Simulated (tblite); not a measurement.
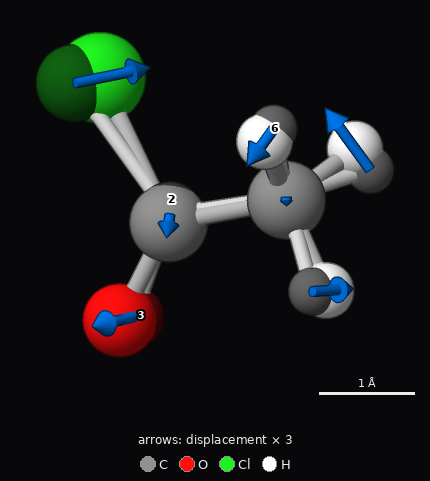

A relaxation of C2H3ClO. The starting structure is drawn faded, the final one solid; blue arrows show the displacements, magnified 3 times. The two geometries are superimposed by the best rigid fit.

The picture is a ball-and-stick view, seen at a tilt.

Level of theory: GFN2-xTB geometry optimisation, gas phase (tblite). 

### Describe the change and its energy.

Over 37 geometry steps the energy falls by 17.7 kJ/mol. The largest move after the best rigid fit is that of the Cl atom, 0.30 Å. By element the largest moves are Cl 0.30 Å, H 0.27 Å, O 0.23 Å, C 0.09 Å. Near-neighbour distances that change, for instance: C–H 1.127 → 1.088 Å, C–O 1.216 → 1.183 Å, C–Cl 1.756 → 1.777 Å. Bond angles that change, for instance: C–C–Cl 119.5° → 111.5°, C–C–O 124.2° → 128.9°, H–C–H 105.6° → 110.1°. Groups turn about C–C by about 20°. Cost: 0.11 s on 1 thread of AMD EPYC 7R43 64-Core Processor (shared host).
